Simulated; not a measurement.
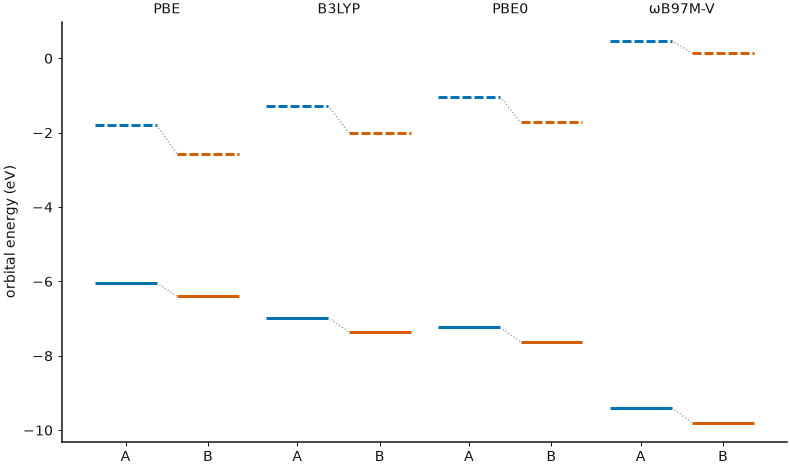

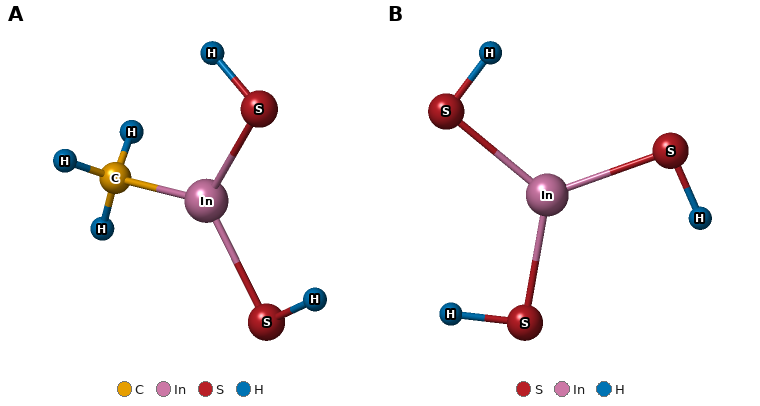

One change: A, CH₅InS₂ (SMILES [CH3][In]([SH])[SH]), becomes B, InH₃S₃ (SMILES [SH][In]([SH])[SH]). CH₃ on In is replaced by SH. HOMO (solid) and LUMO (dashed) computed in def2-TZVPP at PBE0-D4/def2-TZVP geometries, both minima by their frequencies, gas phase. Empty levels above zero depend strongly on the basis.

What does the change do to HOMO and LUMO?

PBE: the HOMO falls by 0.36 eV, the LUMO falls by 0.77 eV, and the separation goes from 4.24 to 3.84 eV. B3LYP: the HOMO falls by 0.38 eV, the LUMO falls by 0.73 eV, and the separation goes from 5.70 to 5.35 eV. PBE0: the HOMO falls by 0.39 eV, the LUMO falls by 0.69 eV, and the separation goes from 6.20 to 5.90 eV. ωB97M-V: the HOMO falls by 0.40 eV, the LUMO falls by 0.33 eV, and the separation goes from 9.87 to 9.94 eV.

Do the functionals agree on the effect?

They agree on the direction for both levels; the HOMO shift lies between −0.40 and −0.36 eV and the LUMO shift between −0.77 and −0.33 eV, while the separations themselves differ by up to 6.1 eV between functionals.

Note: core potentials past krypton; spin-orbit coupling is left out, and with In it can shift these values.
